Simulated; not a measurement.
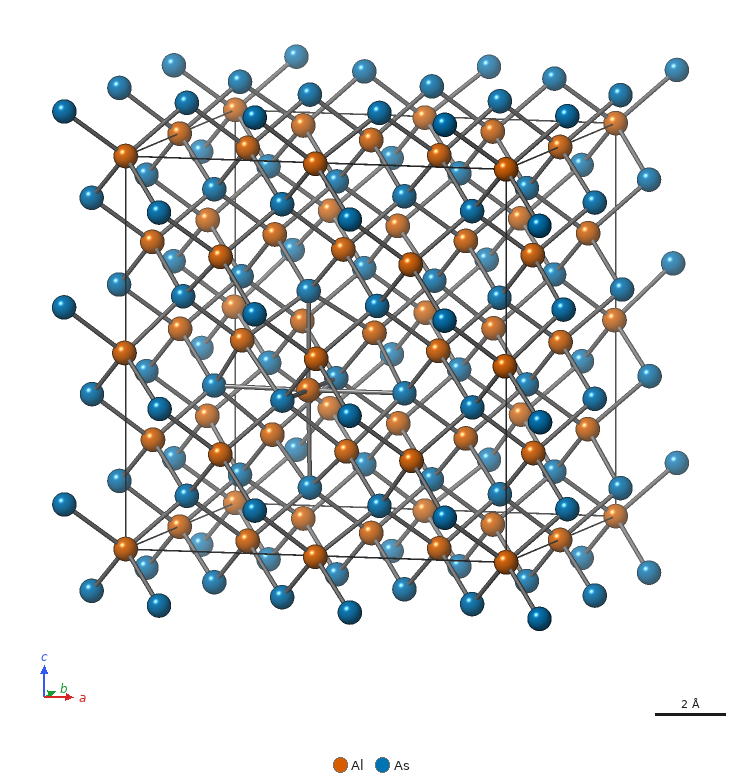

*The structure as given in the input (ball-and-stick view of the cell of the calculation, seen slightly off an axis; bonded neighbours outside the cell are drawn too). An atom can appear more than once, as a periodic image.*

**Al33As32: nudged elastic band (part 1 of 4)**

Al33As32 (defect cell, 65 atoms in the cell), computed with DFT, PBEsol, PAW, plane waves.

## Input file
```yaml
crystal:
  lattice:
    - [11.348197, 0.000000, 0.000000]
    - [0.000000, 11.348197, 0.000000]
    - [0.000000, 0.000000, 11.348197]
  atoms:
    - { symbol: Al, position: [0.000235, 0.999351, 0.000283] }
    - { symbol: Al, position: [0.997761, 0.996896, 0.499362] }
    - { symbol: Al, position: [0.998404, 0.498572, 0.998447] }
    - { symbol: Al, position: [0.999040, 0.500396, 0.501641] }
    - { symbol: Al, position: [0.499367, 0.996864, 0.997748] }
    - { symbol: Al, position: [0.501269, 0.998535, 0.501205] }
    - { symbol: Al, position: [0.501551, 0.500252, 0.999158] }
    - { symbol: Al, position: [0.508040, 0.506798, 0.507860], spin: 0.091 }
    - { symbol: Al, position: [0.248859, 0.249332, 0.000144] }
    - { symbol: Al, position: [0.237452, 0.239740, 0.511347], spin: 0.091 }
    - { symbol: Al, position: [0.250389, 0.752212, 0.998114] }
    - { symbol: Al, position: [0.248317, 0.750720, 0.500604] }
    - { symbol: Al, position: [0.752073, 0.250782, 0.997838] }
    - { symbol: Al, position: [0.750061, 0.248813, 0.500702] }
    - { symbol: Al, position: [0.749261, 0.749453, 0.999979] }
    - { symbol: Al, position: [0.750724, 0.751263, 0.499025] }
    - { symbol: Al, position: [0.248999, 0.999723, 0.249186] }
    - { symbol: Al, position: [0.250477, 0.996631, 0.752608] }
    - { symbol: Al, position: [0.239443, 0.507891, 0.239742], spin: 0.091 }
    - { symbol: Al, position: [0.247993, 0.499932, 0.750346] }
    - { symbol: Al, position: [0.752346, 0.996655, 0.250637] }
    - { symbol: Al, position: [0.749231, 0.999338, 0.749444] }
    - { symbol: Al, position: [0.750038, 0.499892, 0.248298] }
    - { symbol: Al, position: [0.750851, 0.498299, 0.751090] }
    - { symbol: Al, position: [0.000060, 0.249291, 0.248997] }
    - { symbol: Al, position: [0.997863, 0.250825, 0.752281] }
    - { symbol: Al, position: [0.998077, 0.752196, 0.250598] }
    - { symbol: Al, position: [0.999866, 0.749473, 0.749491] }
    - { symbol: Al, position: [0.511629, 0.239740, 0.237838], spin: 0.091 }
    - { symbol: Al, position: [0.500655, 0.248791, 0.750206] }
    - { symbol: Al, position: [0.500514, 0.750558, 0.248589] }
    - { symbol: Al, position: [0.498905, 0.751312, 0.751016] }
    - { symbol: Al, position: [0.373610, 0.370846, 0.373664], spin: 0.091 }
    - { symbol: As, position: [0.124959, 0.125037, 0.125082] }
    - { symbol: As, position: [0.117457, 0.117101, 0.633557] }
    - { symbol: As, position: [0.118624, 0.632288, 0.118785] }
    - { symbol: As, position: [0.124874, 0.625282, 0.625136] }
    - { symbol: As, position: [0.633416, 0.117071, 0.117522] }
    - { symbol: As, position: [0.625020, 0.124970, 0.625151] }
    - { symbol: As, position: [0.624917, 0.625188, 0.125055] }
    - { symbol: As, position: [0.629990, 0.630189, 0.630265] }
    - { symbol: As, position: [0.376234, 0.375209, 0.125095], spin: 0.091 }
    - { symbol: As, position: [0.373515, 0.373750, 0.625379], spin: 0.091 }
    - { symbol: As, position: [0.375260, 0.875580, 0.125277] }
    - { symbol: As, position: [0.375063, 0.874819, 0.624818] }
    - { symbol: As, position: [0.875613, 0.375215, 0.125179] }
    - { symbol: As, position: [0.874722, 0.374885, 0.625032] }
    - { symbol: As, position: [0.875144, 0.874450, 0.124046] }
    - { symbol: As, position: [0.874415, 0.874326, 0.625569] }
    - { symbol: As, position: [0.375753, 0.126188, 0.375805], spin: 0.091 }
    - { symbol: As, position: [0.375327, 0.124976, 0.875650] }
    - { symbol: As, position: [0.373702, 0.625225, 0.373956], spin: 0.091 }
    - { symbol: As, position: [0.375075, 0.624610, 0.874959] }
    - { symbol: As, position: [0.875522, 0.124964, 0.375449] }
    - { symbol: As, position: [0.874977, 0.123967, 0.875045] }
    - { symbol: As, position: [0.874735, 0.624653, 0.375218] }
    - { symbol: As, position: [0.874741, 0.625007, 0.874908] }
    - { symbol: As, position: [0.124782, 0.375331, 0.376339], spin: 0.091 }
    - { symbol: As, position: [0.125035, 0.375212, 0.875822] }
    - { symbol: As, position: [0.125120, 0.875638, 0.375358] }
    - { symbol: As, position: [0.123863, 0.874457, 0.875288] }
    - { symbol: As, position: [0.625358, 0.373749, 0.373775], spin: 0.091 }
    - { symbol: As, position: [0.624830, 0.374851, 0.874849] }
    - { symbol: As, position: [0.624663, 0.874729, 0.375155] }
    - { symbol: As, position: [0.625468, 0.874290, 0.874549] }
  symmetry: { detect: false }
kpoints:
  mp_grid: { grid: [1, 1, 1], shift: [0.25, 0.25, 0.25] }
hamiltonian:
  xc: pbesol
magnetization:
  spin_polarized: true
scf:
  occupations: { method: fermi_dirac, width: 0.01 }
neb:
  images: 5
  f_tol: 0.06
  max_iterations: 90
  relax_end_points: true
  final_atoms:
    - { symbol: Al, position: [0.000235, 0.999351, 0.000283] }
    - { symbol: Al, position: [0.997761, 0.996896, 0.499362] }
    - { symbol: Al, position: [0.998404, 0.498572, 0.998447] }
    - { symbol: Al, position: [0.999040, 0.500396, 0.501641] }
    - { symbol: Al, position: [0.499367, 0.996864, 0.997748] }
    - { symbol: Al, position: [0.501269, 0.998535, 0.501205] }
    - { symbol: Al, position: [0.501551, 0.500252, 0.999158] }
    - { symbol: Al, position: [0.508040, 0.506798, 0.507860], spin: 0.091 }
    - { symbol: Al, position: [0.248859, 0.249332, 0.000144] }
    - { symbol: Al, position: [0.237452, 0.239740, 0.511347], spin: 0.091 }
    - { symbol: Al, position: [0.250389, 0.752212, 0.998114] }
    - { symbol: Al, position: [0.248317, 0.750720, 0.500604] }
    - { symbol: Al, position: [0.752073, 0.250782, 0.997838] }
    - { symbol: Al, position: [0.750061, 0.248813, 0.500702] }
    - { symbol: Al, position: [0.749261, 0.749453, 0.999979] }
    - { symbol: Al, position: [0.750724, 0.751263, 0.499025] }
    - { symbol: Al, position: [0.248999, 0.999723, 0.249186] }
    - { symbol: Al, position: [0.250477, 0.996631, 0.752608] }
    - { symbol: Al, position: [0.239443, 0.507891, 0.239742], spin: 0.091 }
    - { symbol: Al, position: [0.247993, 0.499932, 0.750346] }
    - { symbol: Al, position: [0.752346, 0.996655, 0.250637] }
    - { symbol: Al, position: [0.749231, 0.999338, 0.749444] }
    - { symbol: Al, position: [0.750038, 0.499892, 0.248298] }
    - { symbol: Al, position: [0.750851, 0.498299, 0.751090] }
    - { symbol: Al, position: [0.000060, 0.249291, 0.248997] }
    - { symbol: Al, position: [0.997863, 0.250825, 0.752281] }
    - { symbol: Al, position: [0.998077, 0.752196, 0.250598] }
    - { symbol: Al, position: [0.999866, 0.749473, 0.749491] }
    - { symbol: Al, position: [0.511629, 0.239740, 0.237838], spin: 0.091 }
    - { symbol: Al, position: [0.500655, 0.248791, 0.750206] }
    - { symbol: Al, position: [0.500514, 0.750558, 0.248589] }
    - { symbol: Al, position: [0.498905, 0.751312, 0.751016] }
    - { symbol: Al, position: [0.248610, 0.245846, 0.248664], spin: 0.091 }
    - { symbol: As, position: [0.124959, 0.125037, 0.125082] }
    - { symbol: As, position: [0.117457, 0.117101, 0.633557] }
    - { symbol: As, position: [0.118624, 0.632288, 0.118785] }
    - { symbol: As, position: [0.124874, 0.625282, 0.625136] }
    - { symbol: As, position: [0.633416, 0.117071, 0.117522] }
    - { symbol: As, position: [0.625020, 0.124970, 0.625151] }
    - { symbol: As, position: [0.624917, 0.625188, 0.125055] }
    - { symbol: As, position: [0.629990, 0.630189, 0.630265] }
    - { symbol: As, position: [0.376234, 0.375209, 0.125095], spin: 0.091 }
    - { symbol: As, position: [0.373515, 0.373750, 0.625379], spin: 0.091 }
    - { symbol: As, position: [0.375260, 0.875580, 0.125277] }
    - { symbol: As, position: [0.375063, 0.874819, 0.624818] }
    - { symbol: As, position: [0.875613, 0.375215, 0.125179] }
    - { symbol: As, position: [0.874722, 0.374885, 0.625032] }
    - { symbol: As, position: [0.875144, 0.874450, 0.124046] }
    - { symbol: As, position: [0.874415, 0.874326, 0.625569] }
    - { symbol: As, position: [0.375753, 0.126188, 0.375805], spin: 0.091 }
    - { symbol: As, position: [0.375327, 0.124976, 0.875650] }
    - { symbol: As, position: [0.373702, 0.625225, 0.373956], spin: 0.091 }
    - { symbol: As, position: [0.375075, 0.624610, 0.874959] }
    - { symbol: As, position: [0.875522, 0.124964, 0.375449] }
    - { symbol: As, position: [0.874977, 0.123967, 0.875045] }
    - { symbol: As, position: [0.874735, 0.624653, 0.375218] }
    - { symbol: As, position: [0.874741, 0.625007, 0.874908] }
    - { symbol: As, position: [0.124782, 0.375331, 0.376339], spin: 0.091 }
    - { symbol: As, position: [0.125035, 0.375212, 0.875822] }
    - { symbol: As, position: [0.125120, 0.875638, 0.375358] }
    - { symbol: As, position: [0.123863, 0.874457, 0.875288] }
    - { symbol: As, position: [0.625358, 0.373749, 0.373775], spin: 0.091 }
    - { symbol: As, position: [0.624830, 0.374851, 0.874849] }
    - { symbol: As, position: [0.624663, 0.874729, 0.375155] }
    - { symbol: As, position: [0.625468, 0.874290, 0.874549] }
```

Machine: 1 × NVIDIA H100 80GB HBM3, 4 threads of AMD EPYC, 45 GiB of memory available, shared host.

Run as:
```bash
dft run in.yaml --threads 4 --pin off --max-ram 42750MiB --runs-dir r --events-out ev --progress --plain --backend cuda --devices 0, --max-vram 37GiB
```

## Output
```
Pseudopotentials: kind: paw
Functional definition: PBEsol
  exchange = pbesol_x
  correlation = pbesol_c
parallel-image band execution: 3 concurrent image workers
NEB image 0
Crystal: 65 atoms, lattice volume = 1461.439 Å³
Basis set: ecut = 420 eV, 28425 PW (Γ), exchange–correlation on 160×160×160 points (8 copies of the dense FFT grid, shifted against one another)
Bands: 356, of which v1, the nominal top of the filled ones, is band 290 counted from 1 (289 counted from 0)
Symmetry: 1 space group operations
k-points: 1
Non-local potential: Al, projectors of the file, l = 0: 2, l = 1: 2, l = 2: 1
Non-local potential: As, projectors of the file, l = 0: 2, l = 1: 2, l = 2: 3, l = 3: 1
PAW form: soft (Blöchl's): semilocal exchange-correlation on the pseudo side does not see the compensation charge
PAW frozen core: Al, regenerated for the run's functional, and the local potential with it (the file was generated under x = pbe(κ = 0.804, μ = 0.2195149727645171), c = pbe(β = 0.06672455060314922))
PAW frozen core: As, regenerated for the run's functional, and the local potential with it (the file was generated under x = pbe(κ = 0.804, μ = 0.2195149727645171), c = pbe(β = 0.06672455060314922))
PAW one-centre angular grid: Al, 110 points (default); XC on 64 Gauss nodes
PAW one-centre angular grid: As, 590 points (default); XC on 64 Gauss nodes
Initial density: superposition of atomic densities (chi_scale 0.1, normalization cell)
Starting moments: Σ|m| = 1.001 μB on 11 of 65 sites
Initial wavefunctions: pseudopotential atomic-orbital guess
Functional: x = pbesol(κ = 0.804, μ = 0.12345679012345678), c = pbesol(β = 0.046)
```

The PBEsol path search behind this (65 atoms in its input) took 81 s (wall time) on one NVIDIA H100 GPU, with 4 threads of AMD EPYC 7R13. The machine was shared, and the program was a development build.
